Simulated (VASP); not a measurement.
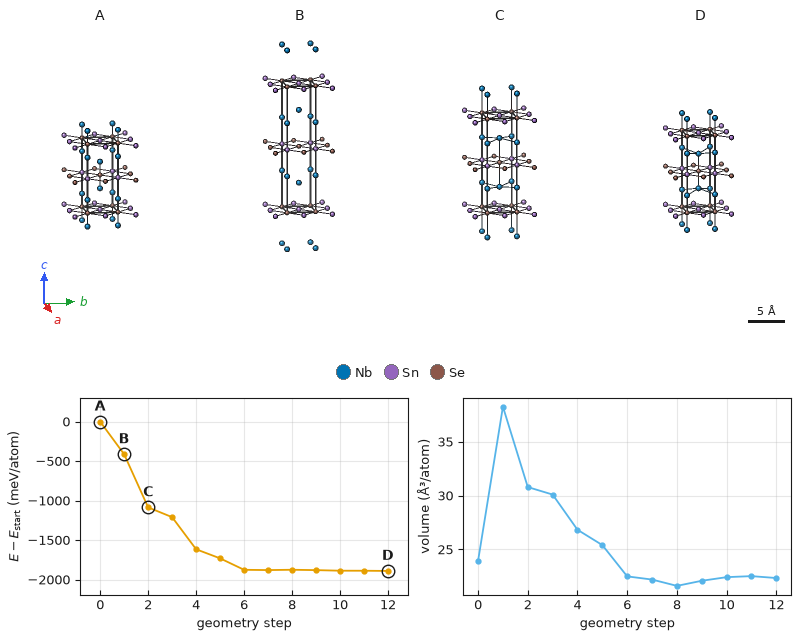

Frames of a relaxation of a crystal of Nb2SnSe (a generated structure, set up in I4/mmm), marked on the history of the run. Style: ball-and-stick. Shown: the conventional cell (2 times the calculation's cell), slightly off an axis. Lengths and directions refer to the drawn axes.

The run lets cell and atoms move.

Level of theory: VASP 6.6.1, Kohn-Sham DFT of a periodic cell, PBE, VASP PAW PBE potentials, recommended.

Input
```
PREC = Normal
ENCUT = 520
EDIFF = 1E-4
ISMEAR = 0
SIGMA = 0.15
LREAL = F
LASPH = T
NELM = 60
ALGO = Fast
ISIF = 3
LWAVE = F
LCHARG = F
GGA = PE
IBRION = 2
NSW = 24
EDIFFG = -0.08
```

Command:
```bash
cat potpaw_PBE.64/Nb_sv/POTCAR potpaw_PBE.64/Sn_d/POTCAR potpaw_PBE.64/Se/POTCAR > POTCAR
mpirun -np 1 vasp_std > vasp.out
```

> Describe the path.

After 12 geometry steps the energy has fallen by 1890 meV per atom. The largest force component goes from 20 to 0.03 eV/Å. Pressure: 32.22 GPa at the start and 0.17 GPa at the end. The largest moves relative to the cell, 0.37 Å, are those of Nb atoms. Se and Sn stay in place. Cell: a = b 4.380 → 4.018 Å (−8.2 %), c 9.988 → 11.074 Å (+10.9 %). Volume −6.7 %. Near-neighbour distances that change, for instance: Nb–Se 1.929 → 2.504 Å, Nb–Nb 3.299 → 2.890 Å, Se–Sn 3.097 → 2.841 Å. The space group stays I4/mmm (No. 139). It ran on 1 thread of Intel(R) Xeon(R) Platinum 8488C (Sapphire Rapids), with other jobs on the host. From step 0 to 1: Nb atoms move most (1.75 Å), volume +59.7 %, energy −414 meV per atom. From step 1 to 2: Nb atoms move most (0.40 Å), volume −19.5 %, energy −672 meV per atom. From step 2 to 12: Nb atoms move most (0.37 Å), volume −27.4 %, energy −805 meV per atom.

| step | E − E(0), meV/atom | largest force component, eV/Å | pressure, GPa | volume, Å³/atom |
| --- | --- | --- | --- | --- |
| 0 | 0.00 | 19.8611 | 32.22 | 23.947 |
| 1 | -413.69 | 1.2497 | -34.79 | 38.254 |
| 2 | -1085.52 | 1.7129 | -13.32 | 30.794 |
| 3 | -1209.41 | 0.7677 | -13.61 | 30.098 |
| 4 | -1615.81 | 1.5719 | -11.41 | 26.831 |
| 5 | -1730.97 | 0.7523 | -6.59 | 25.408 |
| 6 | -1875.92 | 0.5657 | -0.11 | 22.504 |
| 7 | -1879.39 | 0.5756 | 0.78 | 22.209 |
| 8 | -1875.38 | 0.5314 | 3.24 | 21.623 |
| 9 | -1879.98 | 0.5878 | 1.32 | 22.096 |
| 10 | -1887.26 | 0.3488 | -0.34 | 22.432 |
| 11 | -1887.67 | 0.3082 | -0.77 | 22.527 |
| 12 | -1890.33 | 0.0302 | 0.17 | 22.351 |

Limits of the set-up: without a dispersion correction the spacing of layers or molecules that only dispersion holds together is unreliable.

Run time: the PBE cell relaxation behind this (4 atoms in its input) took 16 min on one MPI rank of Intel Xeon Platinum 8488C (Sapphire Rapids). The machine was shared with other jobs.
